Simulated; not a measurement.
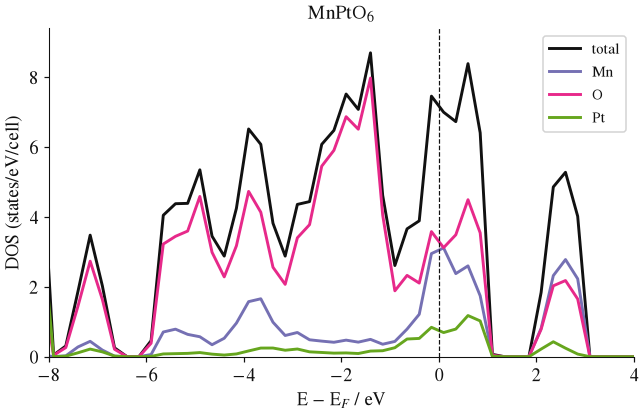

Density of states. Energies are counted from the Fermi level. The partial curves are projected on Löwdin-orthogonalised atomic shells.

System: MnPtO₆, space group R-3, 8 atoms in the cell, a structure borrowed from another compound.

```
O Pt Mn
1.0
     4.67643    0.00000    0.00000
    -2.33822    4.04991    0.00000
     0.00000   -2.69994    4.35793
O Pt Mn
6 1 1
Direct
  0.23900 0.88800 0.76000
  0.87200 0.11100 0.76000
  0.64900 0.52100 0.76000
  0.76100 0.11200 0.24000
  0.12800 0.88900 0.24000
  0.35100 0.47900 0.24000
  0.00000 0.00000 0.00000
  0.50000 0.00000 0.50000
```

Method: DFT with r2SCAN, PAW plane waves, no spin polarisation, 7×7×6 k mesh, 500 eV cutoff, cold smearing of 0.11 eV.

Q: What is the density of states at the Fermi level?

A: It is a metal. The density of states at the Fermi level is about 7.2 per eV and cell (mean within 0.25 eV), or 0.9 per atom.

Q: What carries the states at the Fermi level?

A: By projected weight, the states within 0.3 eV of the Fermi level are O (45 %) and Mn (40 %).

The run has no spin polarisation, so a magnetic state may lie lower. The structure was built from a prototype or by substitution, so it need not be a known phase. The atoms aren't at rest in this cell (largest force 7.2 eV/Å), so the relaxed material can differ. The cell is at 29 GPa in this functional. Spin-orbit coupling is left out, which matters for Pt.

Timing: the run behind this (8 atoms in its input) needed 98 s (wall time) on one thread (processor not recorded). The program was a development build.
